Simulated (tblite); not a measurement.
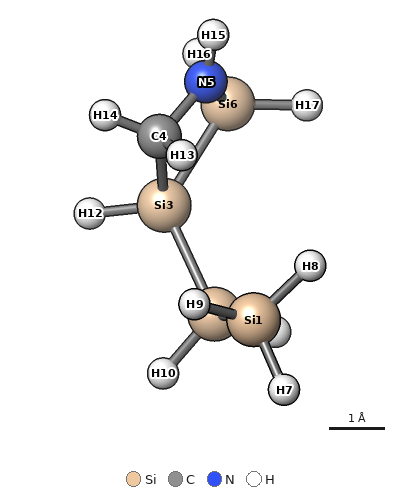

Figure 1. The structure (ball-and-stick view, seen at an oblique angle; atoms are numbered from 1 in the order of the input).

## Relaxed scan of CH11NSi4

The run: relaxed scan of CH11NSi4. Method and program: GFN2-xTB relaxed scan under a harmonic restraint, gas phase (tblite 0.8.0).

### Input
```
{"job": {"xc": "GFN2-xTB", "basis": "xTB", "coordinate": [["t", [14, 3, 5, 4], 0.3333333333333333], ["t", [3, 5, 14, 4], 0.3333333333333333], ["t", [5, 14, 3, 4], 0.3333333333333333]], "kind": "drive"}, "charge": 0, "multiplicity": 1}
Si     2.601240    -0.154108     1.333571
Si     1.347788     1.491885     0.291652
Si    -0.492047     0.781089    -0.930437
C     -0.622907    -1.150520    -0.933972
N     -1.917684    -1.239287    -0.280348
Si    -2.615240     0.315529    -0.077276
H      3.767941     0.331373     2.076339
H      1.788653    -0.902495     2.297108
H      3.112663    -1.132074     0.367617
H      2.212466     2.316604    -0.570154
H      0.883338     2.469465     1.293608
H     -0.453047     1.220331    -2.344094
H      0.145201    -1.677282    -0.353726
H     -0.639880    -1.607025    -1.929656
H     -2.322629    -2.153624    -0.161862
H     -3.848752     0.534233    -0.852602
H     -2.954099     0.567935     1.331492
```

The first line tells a small driver script what to run in tblite; the rest is the geometry in Å.

Machine: 1 CPU thread, shared host.

Run as:
```bash
OMP_NUM_THREADS=1 python <driver script> task.json out
```

### Output
```
point  coordinate     E/eV
  0      4.800     -477.38080
  1      3.200     -477.38018
  2      1.700     -477.37947
  3      0.100     -477.37869
  4     -1.500     -477.37776
  5     -3.000     -477.37717
  6     -4.600     -477.37589
  7     -6.200     -477.37521
```

### Key numbers

```json
{"quantity": "outcome", "value": "converged"}
{"quantity": "wall time", "value": "0.58 s"}
{"quantity": "peak memory", "value": "0.19 GiB"}
```

Hardware used: one thread of Arm Neoverse V2. The machine was shared with other jobs.
